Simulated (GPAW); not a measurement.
# Work function of a 8-layer slab of Ba(100) at several levels, part 2 of 3

Wanted: work functions and dipole of a 8-layer slab of Ba(100), with the cost of each level.

GPAW 26.7.0; GPAW, PAW setups; slab in vacuum, relaxation (the session's first sound run).

So far, upper work function (eV): step 2 (relaxation) 2.36; step 3 (the slab's potential) 2.36.

**4. OptPBE vdW: xc = "optPBE-vdW"**

The same geometry under optPBE-vdW, to see how far the functional moves the levels against the vacuum (the van der Waals functionals take revPBE setups).

Input file run.py:

```python
import json
import numpy as np
from ase import Atoms
from gpaw import GPAW, PW

slab = Atoms(
    ['Ba', 'Ba', 'Ba', 'Ba', 'Ba', 'Ba', 'Ba', 'Ba'],
    positions=[
        [2.51000, 2.51000, 9.00000],
        [0.00000, 0.00000, 11.51000],
        [2.51000, 2.51000, 14.02000],
        [0.00000, 0.00000, 16.53000],
        [2.51000, 2.51000, 19.03308],
        [0.00000, -0.00000, 21.58152],
        [2.51000, 2.51000, 24.00419],
        [-0.00000, 0.00000, 26.60580]],
    cell=[[5.02, 0.0, 0.0], [0.0, 5.02, 0.0], [0.0, 0.0, 35.57]],
    pbc=[True, True, False])

slab.calc = GPAW(mode=PW(400), xc='optPBE-vdW', kpts={'size': (6, 6, 1), 'gamma': True},
                 occupations={'name': 'fermi-dirac', 'width': 0.1}, nbands='160%',
                 convergence={'density': 1e-05}, maxiter=200,
                 poissonsolver={'dipolelayer': 'xy'},
                 symmetry={'tolerance': 1e-3}, txt='slab.txt')
result = {}
energy = slab.get_potential_energy()
fermi = slab.calc.get_fermi_level()
v = slab.calc.get_electrostatic_potential().mean((0, 1)) - fermi
n = slab.calc.get_pseudo_density().mean((0, 1))
L = slab.cell[2, 2]
z = np.arange(len(v)) * L / len(v)
low, high = slab.positions[:, 2].min(), slab.positions[:, 2].max()
below, above = np.interp([low - 6.8, high + 6.8], z, v)
slopes = [np.interp(x, z, np.gradient(v, z)) for x in (low - 6.8, high + 6.8)]
eps = np.array([[slab.calc.get_eigenvalues(k, s) for k in range(len(slab.calc.get_ibz_k_points()))]
                for s in range(slab.calc.get_number_of_spins())]) - fermi
top, bottom = eps[eps < 0].max(), eps[eps > 0].min()
dipole = slab.get_dipole_moment()[2]
print(f'energy {energy:.4f} eV, Fermi level {fermi:.4f} eV, dipole {dipole:.5f} e A')
print(f'potential 6.8 A off the faces, from the Fermi level: lower {below:.4f} eV, upper {above:.4f} eV')
print(f'slope of the potential there: lower {slopes[0]:.5f}, upper {slopes[1]:.5f} eV/A')
print(f'nearest levels on the mesh: {top:.4f} and {bottom:.4f} eV')
print('magnetic moment', round(slab.get_magnetic_moment(), 3))
result.update(energy=energy, fermi=fermi, dipole=dipole, below=below, above=above, slopes=slopes, edges=[top, bottom],
              z=z.tolist(), v=v.tolist(), n=n.tolist(), positions=slab.positions.tolist(),
              forces=slab.get_forces(apply_constraint=False).tolist(), moments=slab.get_magnetic_moments().tolist())
json.dump(result, open('result.json', 'w'))
```

Command:

```
$ OMP_NUM_THREADS=1 OPENBLAS_NUM_THREADS=1 python run.py
```

Log:

```text
energy -132.4228 eV, Fermi level 1.7910 eV, dipole 0.00096 e A
potential 6.8 A off the faces, from the Fermi level: lower 2.5334 eV, upper 2.5266 eV
slope of the potential there: lower -0.00043, upper 0.00045 eV/A
nearest levels on the mesh: -0.0481 and 0.0249 eV
magnetic moment 0.0
```

Elapsed: 14 min, on 1 thread of Arm Neoverse V2, shared host; peak memory 1 GiB.

Numbers from this step:

| Item | Value |
| --- | --- |
| dipole along the normal | 9.62e-4 e·Å |
| levels nearest the Fermi level on the mesh | -0.04810, 0.02486 eV from the Fermi level |
| upper work function | 2.527 eV |
| lower work function | 2.533 eV |

The electrostatic potential energy of an electron (without an applied field's), less the Fermi level, planar mean oscillates, so the rows of the table below give means over windows of 2.54 Å about each position, cut where the curve ends. Its maxima inside the range that stand out by 2 % of the span (Å: eV): 10.3: -0.635, 12.8: -0.563, 15.4: -0.593, 17.8: -0.594, 20.3: -0.411, 22.8: -0.886, 25.3: -0.319. Its minima: 9.0: -12.2, 11.5: -11.7, 14.0: -11.8, 16.5: -11.8, 19.1: -11.8, 21.6: -11.8, 24.0: -11.7, 26.6: -12.2.

Table of electrostatic potential energy of an electron (without an applied field's), less the Fermi level, planar mean by z; means over each step:

| z (Å) | electrostatic potential energy of an electron (without an applied field's), less the Fermi level, planar mean (eV) |
| --- | --- |
| 1.27 | 2.53 |
| 3.81 | 2.53 |
| 6.35 | 2.11 |
| 8.89 | -4.96 |
| 11.43 | -4.87 |
| 13.97 | -4.94 |
| 16.51 | -4.94 |
| 19.05 | -4.91 |
| 21.59 | -4.98 |
| 24.13 | -4.84 |
| 26.67 | -4.96 |
| 29.21 | 2.07 |
| 31.75 | 2.52 |
| 34.29 | 2.53 |

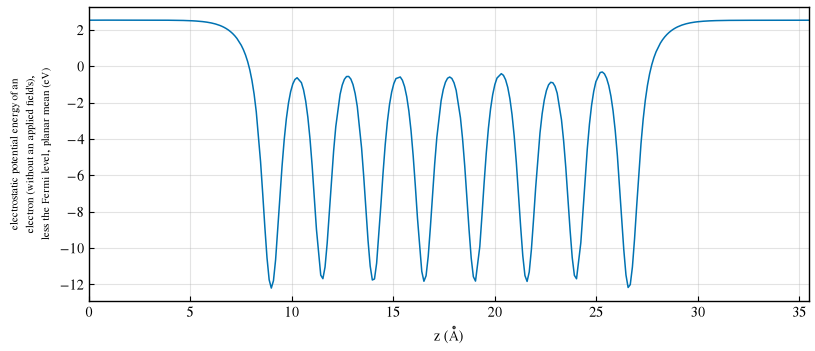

Electrostatic potential energy of an electron (without an applied field's), less the Fermi level, planar mean against z.

The pseudo valence density, planar mean oscillates, so the rows of the table below give means over windows of 2 Å about each position, cut where the curve ends. Its first 14 maxima inside the range that stand out by 2 % of the span (Å: e/Å³): 8.7: 0.209, 9.3: 0.214, 11.2: 0.216, 11.9: 0.220, 13.6: 0.216, 14.4: 0.220, 16.1: 0.219, 16.9: 0.220, 18.6: 0.220, 19.5: 0.218, 21.2: 0.220, 22.0: 0.220, 23.7: 0.215, 24.3: 0.220. Its first 14 minima: 8.9: 0.181, 10.2: 0.0751, 11.4: 0.185, 12.7: 0.0726, 14.0: 0.182, 15.2: 0.0724, 16.5: 0.181, 17.8: 0.0726, 19.1: 0.180, 20.3: 0.0690, 21.6: 0.181, 22.9: 0.0817, 23.9: 0.185, 25.4: 0.0678.

Pseudo valence density, planar mean against z; means over each step:

| z (Å) | pseudo valence density, planar mean (e/Å³) |
| --- | --- |
| 2 | 5.0e-6 |
| 4 | 1.3e-4 |
| 6 | 0.00249 |
| 8 | 0.0969 |
| 10 | 0.146 |
| 12 | 0.161 |
| 14 | 0.177 |
| 16 | 0.158 |
| 18 | 0.148 |
| 20 | 0.143 |
| 22 | 0.167 |
| 24 | 0.178 |
| 26 | 0.148 |
| 28 | 0.0598 |
| 30 | 0.00143 |
| 32 | 7.5e-5 |
| 34 | 2.5e-6 |

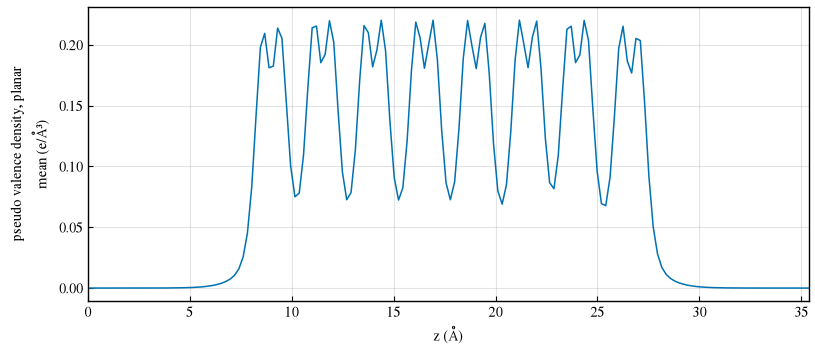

Pseudo valence density, planar mean against z.

Force by atom:

| atom | x (eV/Å) | y (eV/Å) | z (eV/Å) | size |
| --- | --- | --- | --- | --- |
| Ba1 | 0.000 | 0.000 | -0.053 | 0.053 |
| Ba2 | 0.000 | 0.000 | 0.128 | 0.128 |
| Ba3 | 0.000 | 0.000 | -0.062 | 0.062 |
| Ba4 | 0.000 | 0.000 | 0.005 | 0.005 |
| Ba5 | 0.000 | 0.000 | 0.019 | 0.019 |
| Ba6 | 0.000 | 0.000 | -0.011 | 0.011 |
| Ba7 | 0.000 | 0.000 | -0.018 | 0.018 |
| Ba8 | 0.000 | 0.000 | -0.008 | 0.008 |

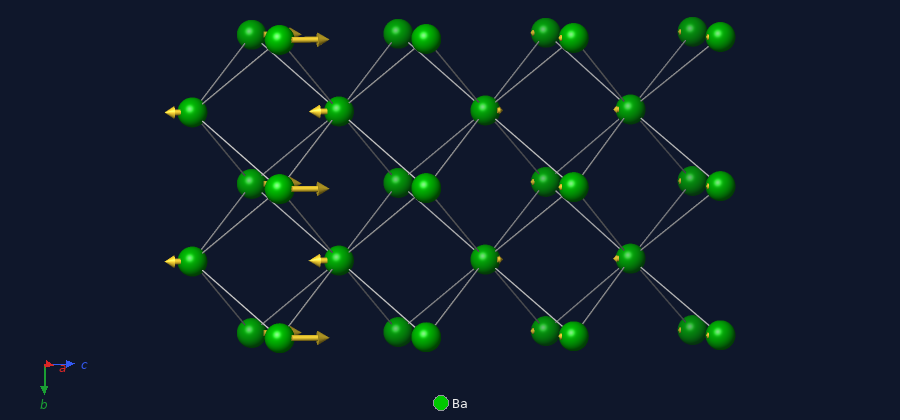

Force as arrows, the longest 0.128 eV/Å. 1×2×1 cells are drawn. Some periodic images of atoms are drawn too.

The upper face's work function is 2.527 eV, against 2.357 eV in the first plane-wave PBE run at this geometry.

**5. Self-consistent run: xc = "RPBE"**

The same geometry under RPBE, to see how far the functional moves the levels against the vacuum.

Changes to run.py since step 4:

```diff
@@ -19,3 +19,3 @@
 
-slab.calc = GPAW(mode=PW(400), xc='optPBE-vdW', kpts={'size': (6, 6, 1), 'gamma': True},
+slab.calc = GPAW(mode=PW(400), xc='RPBE', kpts={'size': (6, 6, 1), 'gamma': True},
                  occupations={'name': 'fermi-dirac', 'width': 0.1}, nbands='160%',
```

Log:

```text
energy -12.2245 eV, Fermi level 1.9764 eV, dipole 0.00040 e A
potential 6.8 A off the faces, from the Fermi level: lower 2.2563 eV, upper 2.2534 eV
slope of the potential there: lower -0.00030, upper 0.00031 eV/A
nearest levels on the mesh: -0.0311 and 0.0367 eV
magnetic moment 0.0
```

It took 12 min on 1 thread; peak memory 0.54 GiB.

Numbers from this step:

* dipole along the normal: 4.04e-4 e·Å
* levels nearest the Fermi level on the mesh: -0.03114, 0.03668 eV from the Fermi level
* upper work function: 2.253 eV
* lower work function: 2.256 eV

The upper face's work function is 2.253 eV, against 2.357 eV in the first plane-wave PBE run at this geometry.

**6. Self-consistent run: xc = "revPBE"**

The same geometry under revPBE, to see how far the functional moves the levels against the vacuum.

Changes to run.py since step 5:

```diff
@@ -19,3 +19,3 @@
 
-slab.calc = GPAW(mode=PW(400), xc='RPBE', kpts={'size': (6, 6, 1), 'gamma': True},
+slab.calc = GPAW(mode=PW(400), xc='revPBE', kpts={'size': (6, 6, 1), 'gamma': True},
                  occupations={'name': 'fermi-dirac', 'width': 0.1}, nbands='160%',
```

Log:

```text
energy -12.4631 eV, Fermi level 1.9581 eV, dipole 0.00035 e A
potential 6.8 A off the faces, from the Fermi level: lower 2.2594 eV, upper 2.2569 eV
slope of the potential there: lower -0.00029, upper 0.00030 eV/A
nearest levels on the mesh: -0.0305 and 0.0385 eV
magnetic moment 0.0
```

It took 14 min on 1 thread; peak memory 0.54 GiB.

Numbers from this step:

```
dipole along the normal                    : 3.47e-4 e·Å
levels nearest the Fermi level on the mesh : -0.03052, 0.03845 eV from the Fermi level
upper work function                        : 2.257 eV
lower work function                        : 2.259 eV
```

The electrostatic potential energy of an electron (without an applied field's), less the Fermi level, planar mean oscillates, so the rows of the table below give means over windows of 2.54 Å about each position, cut where the curve ends. Its maxima inside the range that stand out by 2 % of the span (Å: eV): 10.3: -0.732, 12.8: -0.677, 15.4: -0.706, 17.8: -0.710, 20.3: -0.523, 22.8: -0.999, 25.3: -0.416. Its minima: 9.0: -12.3, 11.5: -11.8, 14.0: -11.9, 16.5: -11.9, 19.1: -11.9, 21.6: -11.9, 24.0: -11.8, 26.6: -12.3.

Electrostatic potential energy of an electron (without an applied field's), less the Fermi level, planar mean against z; means over each step:

| z (Å) | electrostatic potential energy of an electron (without an applied field's), less the Fermi level, planar mean (eV) |
| --- | --- |
| 1.27 | 2.26 |
| 3.81 | 2.25 |
| 6.35 | 1.89 |
| 8.89 | -5.05 |
| 11.43 | -4.96 |
| 13.97 | -5.05 |
| 16.51 | -5.05 |
| 19.05 | -5.02 |
| 21.59 | -5.09 |
| 24.13 | -4.94 |
| 26.67 | -5.06 |
| 29.21 | 1.86 |
| 31.75 | 2.25 |
| 34.29 | 2.26 |

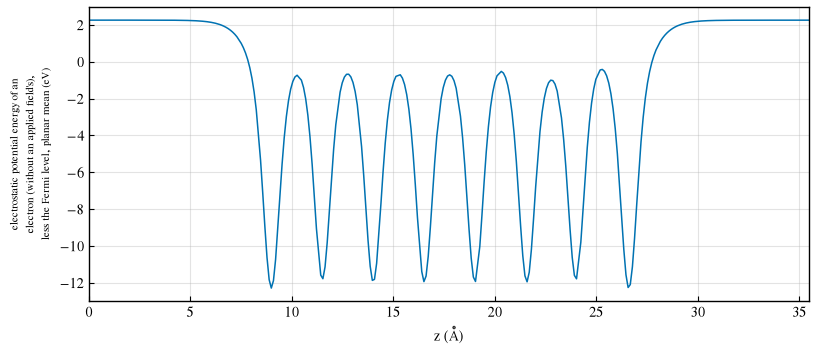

Electrostatic potential energy of an electron (without an applied field's), less the Fermi level, planar mean, plotted against z.

The upper face's work function is 2.257 eV, against 2.357 eV in the first plane-wave PBE run at this geometry.

**7. Self-consistent run: xc = "LDA"**

The same geometry under LDA, to see how far the functional moves the levels against the vacuum.

Changes to run.py since step 6:

```diff
@@ -19,3 +19,3 @@
 
-slab.calc = GPAW(mode=PW(400), xc='revPBE', kpts={'size': (6, 6, 1), 'gamma': True},
+slab.calc = GPAW(mode=PW(400), xc='LDA', kpts={'size': (6, 6, 1), 'gamma': True},
                  occupations={'name': 'fermi-dirac', 'width': 0.1}, nbands='160%',
```

Log:

```text
energy -16.1265 eV, Fermi level 1.6663 eV, dipole 0.00092 e A
potential 6.8 A off the faces, from the Fermi level: lower 2.5312 eV, upper 2.5247 eV
slope of the potential there: lower -0.00019, upper 0.00019 eV/A
nearest levels on the mesh: -0.0239 and 0.0346 eV
magnetic moment 0.0
```

The job ended after 11 min (1 thread; peak memory 0.54 GiB).

This step gave:

```yaml
dipole_along_the_normal: 9.21e-4 e·Å
levels_nearest_the_fermi_level_on_the_mesh: -0.02388, 0.03457 eV from the Fermi level
upper_work_function: 2.525 eV
lower_work_function: 2.531 eV
```

The upper face's work function is 2.525 eV, against 2.357 eV in the first plane-wave PBE run at this geometry.

**8. Self-consistent run: xc = "vdW-DF2"**

The same geometry under vdW-DF2, to see how far the functional moves the levels against the vacuum (the van der Waals functionals take revPBE setups).

Changes to run.py since step 7:

```diff
@@ -19,3 +19,3 @@
 
-slab.calc = GPAW(mode=PW(400), xc='LDA', kpts={'size': (6, 6, 1), 'gamma': True},
+slab.calc = GPAW(mode=PW(400), xc='vdW-DF2', kpts={'size': (6, 6, 1), 'gamma': True},
                  occupations={'name': 'fermi-dirac', 'width': 0.1}, nbands='160%',
```

Log:

```text
energy -901.9605 eV, Fermi level 1.7469 eV, dipole 0.00108 e A
potential 6.8 A off the faces, from the Fermi level: lower 2.7035 eV, upper 2.6958 eV
slope of the potential there: lower -0.00141, upper 0.00142 eV/A
nearest levels on the mesh: -0.0448 and 0.0181 eV
magnetic moment 0.0
```

The job ended after 28 min (1 thread; peak memory 1 GiB).

This step gave:

```
dipole along the normal                    : 0.001080 e·Å
levels nearest the Fermi level on the mesh : -0.04479, 0.01815 eV from the Fermi level
upper work function                        : 2.696 eV
lower work function                        : 2.703 eV
```

The electrostatic potential energy of an electron (without an applied field's), less the Fermi level, planar mean oscillates, so the rows of the table below give means over windows of 2.54 Å about each position, cut where the curve ends. Its maxima inside the range that stand out by 2 % of the span (Å: eV): 10.3: -0.671, 12.8: -0.590, 15.4: -0.627, 17.8: -0.624, 20.3: -0.444, 22.8: -0.915, 25.3: -0.354. Its minima: 9.0: -12.2, 11.5: -11.8, 14.0: -11.8, 16.5: -11.9, 19.1: -11.9, 21.6: -11.9, 24.0: -11.8, 26.6: -12.2.

Electrostatic potential energy of an electron (without an applied field's), less the Fermi level, planar mean against z; means over each step:

| z (Å) | electrostatic potential energy of an electron (without an applied field's), less the Fermi level, planar mean (eV) |
| --- | --- |
| 1.27 | 2.70 |
| 3.81 | 2.69 |
| 6.35 | 2.25 |
| 8.89 | -4.97 |
| 11.43 | -4.93 |
| 13.97 | -4.98 |
| 16.51 | -4.99 |
| 19.05 | -4.96 |
| 21.59 | -5.03 |
| 24.13 | -4.90 |
| 26.67 | -4.97 |
| 29.21 | 2.21 |
| 31.75 | 2.68 |
| 34.29 | 2.70 |

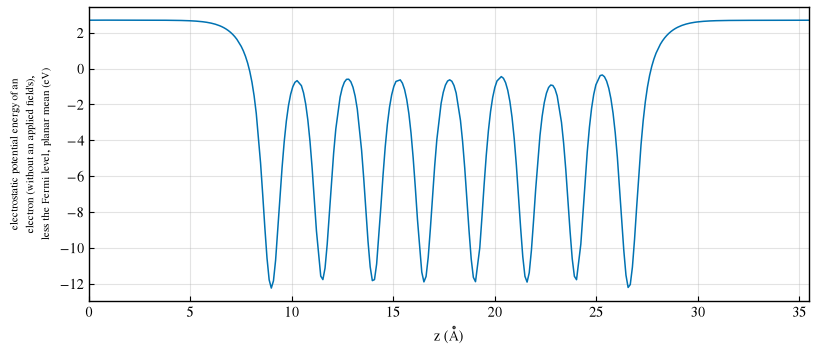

Electrostatic potential energy of an electron (without an applied field's), less the Fermi level, planar mean against z.

The upper face's work function is 2.696 eV, against 2.357 eV in the first plane-wave PBE run at this geometry.

**9. Real-space grid: mode = "fd"**

A real-space grid is a second complete basis, so it checks the plane-wave result.

Changes to run.py since step 8:

```diff
@@ -3,3 +3,3 @@
 from ase import Atoms
-from gpaw import GPAW, PW
+from gpaw import GPAW
 
@@ -19,3 +19,3 @@
 
-slab.calc = GPAW(mode=PW(400), xc='vdW-DF2', kpts={'size': (6, 6, 1), 'gamma': True},
+slab.calc = GPAW(mode='fd', h=0.18, xc='PBE', kpts={'size': (6, 6, 1), 'gamma': True},
                  occupations={'name': 'fermi-dirac', 'width': 0.1}, nbands='160%',
```

Log:

```text
energy -13.9241 eV, Fermi level -2.3585 eV, dipole 0.00058 e A
potential 6.8 A off the faces, from the Fermi level: lower 2.3605 eV, upper 2.3563 eV
slope of the potential there: lower -0.00020, upper 0.00021 eV/A
nearest levels on the mesh: -0.0283 and 0.0445 eV
magnetic moment 0.0
```

Elapsed: 45 min, on 1 thread; peak memory 2.8 GiB.

Numbers from this step:

| Quantity | Value |
| --- | --- |
| dipole along the normal | 5.80e-4 e·Å |
| levels nearest the Fermi level on the mesh | -0.02833, 0.04451 eV from the Fermi level |
| upper work function | 2.356 eV |
| lower work function | 2.360 eV |

The electrostatic potential energy of an electron (without an applied field's), less the Fermi level, planar mean oscillates, so the rows of the table below give means over windows of 2.5 Å about each position, cut where the curve ends. Its maxima inside the range that stand out by 2 % of the span (Å: eV): 10.3: -0.670, 12.8: -0.577, 15.3: -0.604, 17.8: -0.619, 20.3: -0.435, 22.8: -0.901, 25.3: -0.337. Its minima: 9.0: -12.2, 11.5: -11.7, 14.0: -11.8, 16.5: -11.9, 19.0: -11.7, 21.6: -11.9, 24.0: -11.7, 26.6: -12.2.

Table of electrostatic potential energy of an electron (without an applied field's), less the Fermi level, planar mean by z; means over each step:

| z (Å) | electrostatic potential energy of an electron (without an applied field's), less the Fermi level, planar mean (eV) |
| --- | --- |
| 1.25 | 2.36 |
| 3.75 | 2.36 |
| 6.25 | 2.05 |
| 8.75 | -4.94 |
| 11.25 | -4.96 |
| 13.75 | -5.03 |
| 16.25 | -5.02 |
| 18.75 | -5.04 |
| 21.25 | -5.00 |
| 23.75 | -5.03 |
| 26.25 | -5.11 |
| 28.75 | 1.51 |
| 31.25 | 2.34 |
| 33.75 | 2.36 |

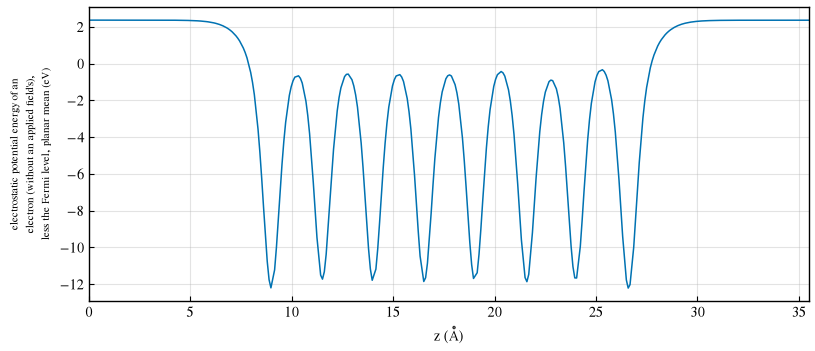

Electrostatic potential energy of an electron (without an applied field's), less the Fermi level, planar mean, plotted against z.

The upper face's work function is 2.356 eV, against 2.357 eV in the first plane-wave PBE run at this geometry.

(Continued in part 3 of 3.)

[Logs are printed without paths, hosts, clocks, repeated set-up lines and the standing remarks that a program may print on its own settings, such as how far it seeks lower states.]

[Hosts, paths, dates, database ids (printed as entryN), source tags and the programs' standing remarks are cut or masked in the printed files.]
